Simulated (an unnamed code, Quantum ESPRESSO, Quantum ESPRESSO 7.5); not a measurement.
**Complex bands of CsPbCl3, cubic perovskite type, lattice constant set to 5.73 Å**

Aim: how fast states decay in the gap of CsPbCl3, cubic perovskite type, lattice constant set to 5.73 Å.

Program: Quantum ESPRESSO 7.5. Level of theory: plane-wave DFT, PBE, GBRV ultrasoft pseudopotentials (cross-check by the unnamed code with PAW datasets). Results are calculated unless marked as measured.

## Step 1: Set-up

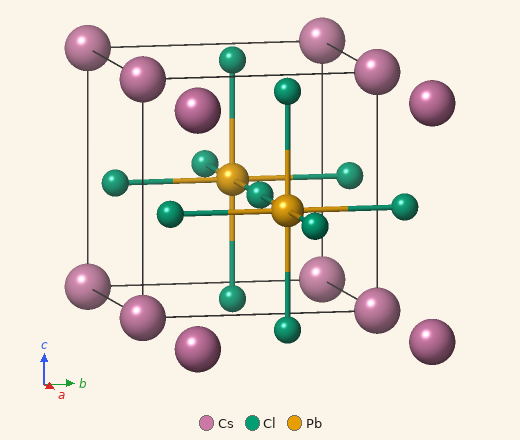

Start, viewed from the side, with the c axis up; caesium pink, chlorine teal, lead orange. 2×1×1 cells are drawn. Some periodic images of atoms are drawn too.

## Step 2: SCF with pw.x

pwcond needs a cell whose third axis lies along the current and stands perpendicular to the other two.

Contents of scf.in:

```
&control
  prefix = 'scf'
  outdir = './out'
  pseudo_dir = './pseudo'
  calculation = 'scf'
  tprnfor = .true.
/
&system
  ibrav = 0
  nat = 5
  ntyp = 3
  ecutwfc = 40
  ecutrho = 200
  occupations = 'fixed'
  nbnd = 26
/
&electrons
  conv_thr = 1e-09
  mixing_beta = 0.6
  electron_maxstep = 120
/
ATOMIC_SPECIES
  Cs  132.9055  cs_pbe_v1.uspp.F.UPF
  Cl  35.4500  cl_pbe_v1.4.uspp.F.UPF
  Pb  207.2000  pb_pbe_v1.uspp.F.UPF
CELL_PARAMETERS angstrom
  5.73000000000000 0.00000000000000 0.00000000000000
  0.00000000000000 5.73000000000000 0.00000000000000
  0.00000000000000 0.00000000000000 5.73000000000000
ATOMIC_POSITIONS crystal
  Cs  0.000000000000 0.000000000000 0.000000000000
  Cl  0.500000000000 0.500000000000 0.000000000000
  Pb  0.500000000000 0.500000000000 0.500000000000
  Cl  0.500000000000 0.000000000000 0.500000000000
  Cl  0.000000000000 0.500000000000 0.500000000000
K_POINTS automatic
  6 6 6 0 0 0
```

Started as:

```
$ OMP_NUM_THREADS=1 mpirun -n 2 pw.x -nk 2 -in scf.in > scf.out
```

Output:

```text
Program PWSCF v.7.5 starts
[citation notice left out]

     Parallel version (MPI & OpenMP), running on       2 processor cores
     Number of MPI processes:                 2
     Threads/MPI process:                     1

     MPI processes distributed on     1 nodes
[...]
Current dimensions of program PWSCF are:
     Max number of different atomic species (ntypx) = 10
     Max number of k-points (npk) =  40000
     Max angular momentum in pseudopotentials (lmaxx) =  4
     Message from routine setup:
     using ibrav=0 with symmetry is DISCOURAGED, use correct ibrav instead

     K-points division:     npool     =       2
     Subspace diagonalization in iterative solution of the eigenvalue problem:
     a serial algorithm will be used

     G-vector sticks info
     --------------------
     sticks:   dense  smooth     PW     G-vecs:    dense   smooth      PW
     Sum        1877    1481    437                60557    43507    6859

     Using Slab Decomposition

     bravais-lattice index     =            0
     lattice parameter (alat)  =      10.8281  a.u.
     unit-cell volume          =    1269.5812 (a.u.)^3
     number of atoms/cell      =            5
     number of atomic types    =            3
     number of electrons       =        44.00
     number of Kohn-Sham states=           26
     kinetic-energy cutoff     =      40.0000  Ry
     charge density cutoff     =     200.0000  Ry
     scf convergence threshold =      1.0E-09
     mixing beta               =       0.6000
     number of iterations used =            8  plain     mixing
     Exchange-correlation= SLA  PW   PBE  PBE
                           (   1   4   3   4   0   0   0)

     celldm(1)=  10.828131  celldm(2)=   0.000000  celldm(3)=   0.000000
     celldm(4)=   0.000000  celldm(5)=   0.000000  celldm(6)=   0.000000

     crystal axes: (cart. coord. in units of alat)
               a(1) = (   1.000000   0.000000   0.000000 )
               a(2) = (   0.000000   1.000000   0.000000 )
               a(3) = (   0.000000   0.000000   1.000000 )

     reciprocal axes: (cart. coord. in units 2 pi/alat)
               b(1) = (  1.000000  0.000000  0.000000 )
               b(2) = (  0.000000  1.000000  0.000000 )
               b(3) = (  0.000000  0.000000  1.000000 )

     PseudoPot. # 1 for Cs read from file:
     ./pseudo/cs_pbe_v1.uspp.F.UPF
     Pseudo is Ultrasoft + core correction, Zval =  9.0
     Generated by new atomic code, or converted to UPF format
     Using radial grid of  905 points,  6 beta functions with:
                l(1) =   0
                l(2) =   0
                l(3) =   1
                l(4) =   1
                l(5) =   2
                l(6) =   2
     Q(r) pseudized with  6 coefficients,  rinner =    1.500   1.500   1.500
                                                       1.500   1.500

     PseudoPot. # 2 for Cl read from file:
     ./pseudo/cl_pbe_v1.4.uspp.F.UPF
     Pseudo is Ultrasoft + core correction, Zval =  7.0
     Generated by new atomic code, or converted to UPF format
     Using radial grid of  909 points,  6 beta functions with:
                l(1) =   0
                l(2) =   0
                l(3) =   1
                l(4) =   1
                l(5) =   2
                l(6) =   2
     Q(r) pseudized with  8 coefficients,  rinner =    1.300   1.300   1.300
                                                       1.300   1.300

     PseudoPot. # 3 for Pb read from file:
     ./pseudo/pb_pbe_v1.uspp.F.UPF
     Pseudo is Ultrasoft + core correction, Zval = 14.0
     Generated by new atomic code, or converted to UPF format
     Using radial grid of  899 points,  6 beta functions with:
                l(1) =   0
                l(2) =   0
                l(3) =   1
                l(4) =   1
                l(5) =   2
                l(6) =   2
     Q(r) pseudized with  6 coefficients,  rinner =    1.000   1.000   1.000
                                                       1.000   1.000

     atomic species   valence    mass     pseudopotential
     Cs                9.00   132.90550     Cs( 1.00)
     Cl                7.00    35.45000     Cl( 1.00)
     Pb               14.00   207.20000     Pb( 1.00)

     48 Sym. Ops., with inversion, found

   Cartesian axes

     site n.     atom                  positions (alat units)
         1        Cs     tau(   1) = (   0.0000000   0.0000000   0.0000000  )
         2        Cl     tau(   2) = (   0.5000000   0.5000000   0.0000000  )
         3        Pb     tau(   3) = (   0.5000000   0.5000000   0.5000000  )
         4        Cl     tau(   4) = (   0.5000000   0.0000000   0.5000000  )
         5        Cl     tau(   5) = (   0.0000000   0.5000000   0.5000000  )

     number of k points=    20
                       cart. coord. in units 2pi/alat
        k(    1) = (   0.0000000   0.0000000   0.0000000), wk =   0.0092593
        k(    2) = (   0.0000000   0.0000000   0.1666667), wk =   0.0555556
        k(    3) = (   0.0000000   0.0000000   0.3333333), wk =   0.0555556
        k(    4) = (   0.0000000   0.0000000  -0.5000000), wk =   0.0277778
        k(    5) = (   0.0000000   0.1666667   0.1666667), wk =   0.1111111
        k(    6) = (   0.0000000   0.1666667   0.3333333), wk =   0.2222222
        k(    7) = (   0.0000000   0.1666667  -0.5000000), wk =   0.1111111
        k(    8) = (   0.0000000   0.3333333   0.3333333), wk =   0.1111111
        k(    9) = (   0.0000000   0.3333333  -0.5000000), wk =   0.1111111
        k(   10) = (   0.0000000  -0.5000000  -0.5000000), wk =   0.0277778
[...]
k(   20) = (  -0.5000000  -0.5000000  -0.5000000), wk =   0.0092593

     Dense  grid:    60557 G-vectors     FFT dimensions: (  50,  50,  50)

     Smooth grid:    43507 G-vectors     FFT dimensions: (  45,  45,  45)

     Estimated max dynamical RAM per process >     161.50 MB

     Estimated total dynamical RAM >     308.21 MB

     Check: negative core charge=   -0.000005

     Initial potential from superposition of free atoms

     starting charge      43.9582, renormalised to      44.0000

     negative rho (up, down):  6.117E-02 0.000E+00
     Starting wfcs are   34 randomized atomic wfcs

     total cpu time spent up to now is        3.5 secs

     per-process dynamical memory:    71.1 Mb

     Self-consistent Calculation

     iteration #  1     ecut=    40.00 Ry     beta= 0.60
     Davidson diagonalization with overlap
     ethr =  1.00E-02,  avg # of iterations =  2.5

     Threshold (ethr) on eigenvalues was too large:
     Diagonalizing with lowered threshold

     Davidson diagonalization with overlap
     ethr =  5.37E-04,  avg # of iterations =  2.0

     negative rho (up, down):  6.141E-02 0.000E+00

     total cpu time spent up to now is       13.3 secs

     total energy              =    -327.58616234 Ry
     estimated scf accuracy    <       0.22354715 Ry

     iteration #  2     ecut=    40.00 Ry     beta= 0.60
[...]
negative rho (up, down):  5.996E-02 0.000E+00

[...]
total energy              =    -327.65221571 Ry
     estimated scf accuracy    <       0.04004393 Ry

     iteration #  3     ecut=    40.00 Ry     beta= 0.60
[...]
negative rho (up, down):  5.891E-02 0.000E+00

[...]
total energy              =    -327.65989604 Ry
     estimated scf accuracy    <       0.00138983 Ry

     iteration #  4     ecut=    40.00 Ry     beta= 0.60
[...]
negative rho (up, down):  5.902E-02 0.000E+00

[...]
total energy              =    -327.66007295 Ry
     estimated scf accuracy    <       0.00005452 Ry

     iteration #  5     ecut=    40.00 Ry     beta= 0.60
[...]
negative rho (up, down):  5.913E-02 0.000E+00

[...]
total energy              =    -327.66012136 Ry
     estimated scf accuracy    <       0.00000516 Ry

     iteration #  6     ecut=    40.00 Ry     beta= 0.60
[...]
negative rho (up, down):  5.914E-02 0.000E+00

[...]
total energy              =    -327.66012417 Ry
     estimated scf accuracy    <       0.00000044 Ry

     iteration #  7     ecut=    40.00 Ry     beta= 0.60
[...]
negative rho (up, down):  5.914E-02 0.000E+00

[...]
total energy              =    -327.66012455 Ry
     estimated scf accuracy    <       0.00000001 Ry

     iteration #  8     ecut=    40.00 Ry     beta= 0.60
[...]
negative rho (up, down):  5.914E-02 0.000E+00

[...]
total energy              =    -327.66012457 Ry
     estimated scf accuracy    <          1.1E-09 Ry

     iteration #  9     ecut=    40.00 Ry     beta= 0.60
[...]
negative rho (up, down):  5.914E-02 0.000E+00

[...]
End of self-consistent calculation

          k = 0.0000 0.0000 0.0000 (  5449 PWs)   bands (ev):

   -17.8262 -13.3063 -13.3063 -13.1477 -13.1477 -13.1477 -11.3434 -10.6572
   -10.6572  -4.6115  -4.6115  -4.6115  -3.2525  -0.8277  -0.8277  -0.8277
     1.0783   1.0783   1.0783   1.1563   1.1563   1.1563   6.8780   7.9506
     7.9506   9.2690

          k = 0.0000 0.0000 0.1667 (  5418 PWs)   bands (ev):

   -17.8259 -13.3062 -13.2887 -13.1479 -13.1479 -13.1477 -11.3150 -10.7159
   -10.6568  -4.6100  -4.6079  -4.6079  -3.5161  -0.8098  -0.8098  -0.3382
     1.0539   1.0561   1.0561   1.1338   1.1338   1.1550   7.1074   8.1000
     8.1251   8.6173

          k = 0.0000 0.0000 0.3333 (  5454 PWs)   bands (ev):

   -17.8252 -13.3062 -13.2528 -13.1484 -13.1484 -13.1477 -11.2297 -10.8631
   -10.6560  -4.6070  -4.6007  -4.6007  -3.8880  -0.7726  -0.7726   0.3976
     1.0064   1.0079   1.0079   1.0919   1.0919   1.3761   7.0281   7.8886
     8.6626   8.6627

          k = 0.0000 0.0000-0.5000 (  5406 PWs)   bands (ev):

   -17.8248 -13.3061 -13.2345 -13.1487 -13.1487 -13.1477 -11.1358 -10.9884
   -10.6556  -4.6055  -4.5971  -4.5971  -4.0331  -0.7533  -0.7533   0.5654
     0.9821   0.9821   0.9832   1.0723   1.0723   1.7667   6.3533   8.1931
     8.6075   8.6075

          k = 0.0000 0.1667 0.1667 (  5417 PWs)   bands (ev):

   -17.8255 -13.2976 -13.2795 -13.1482 -13.1479 -13.1479 -11.2885 -10.7405
   -10.6875  -4.6148  -4.6045  -4.6026  -3.7490  -0.7895  -0.5063  -0.1698
     0.9380   1.0358   1.0908   1.1073   1.1477   1.1931   7.3019   8.1686
     8.2046   8.5006

          k = 0.0000 0.1667 0.3333 (  5406 PWs)   bands (ev):

   -17.8248 -13.2945 -13.2460 -13.1487 -13.1484 -13.1479 -11.2080 -10.8686
   -10.6984  -4.6146  -4.6017  -4.5978  -4.0945  -0.7470  -0.3698   0.4020
     0.8570   0.9906   1.0577   1.0755   1.1921   1.4396   6.9477   7.9117
     8.1895   8.5634

[...]
highest occupied, lowest unoccupied level (ev):     3.2075    5.4167

!    total energy              =    -327.66012457 Ry
     estimated scf accuracy    <          4.5E-11 Ry

     The total energy is the sum of the following terms:
     one-electron contribution =    -107.21463320 Ry
     hartree contribution      =      72.66884596 Ry
     xc contribution           =    -121.98926388 Ry
     ewald contribution        =    -171.12507345 Ry

     convergence has been achieved in   9 iterations

     negative rho (up, down):  5.914E-02 0.000E+00

     Forces acting on atoms (cartesian axes, Ry/au):

     atom    1 type  1   force =     0.00000000    0.00000000    0.00000000
     atom    2 type  2   force =     0.00000000    0.00000000    0.00000000
     atom    3 type  3   force =     0.00000000    0.00000000    0.00000000
     atom    4 type  2   force =     0.00000000    0.00000000    0.00000000
     atom    5 type  2   force =     0.00000000    0.00000000    0.00000000

     Total force =     0.000000     Total SCF correction =     0.000000

[...]
=------------------------------------------------------------------------------=
   JOB DONE.
=------------------------------------------------------------------------------=
```

Elapsed: 74 s, on 2 MPI ranks of Arm Neoverse N1, shared host; peak memory 0.39 GiB; 2.5 min of CPU time.

Numbers from this step:

* free energy: -4458.0431 eV
* valence top, on the run's zero: 3.207 eV
* conduction bottom, on the run's zero: 5.417 eV
* gap by band count: 2.209 eV

The run needed 9 iterations to bring the estimated error under 1e-09 Ry.

[end of part 1 of 3]

[Logs are printed without paths, hosts, clocks, repeated set-up lines and the standing remarks that a program may print on its own settings, such as how far it seeks lower states.]

[Hosts, paths, dates, database ids (printed as entryN), source tags and the programs' standing remarks are cut or masked in the printed files.]

[Maps of the electrostatic potential energy from the unnamed code leave out the sawtooth potential of an applied field or a dipole correction, so their vacuum need not be flat; planar profiles and work functions include it.]
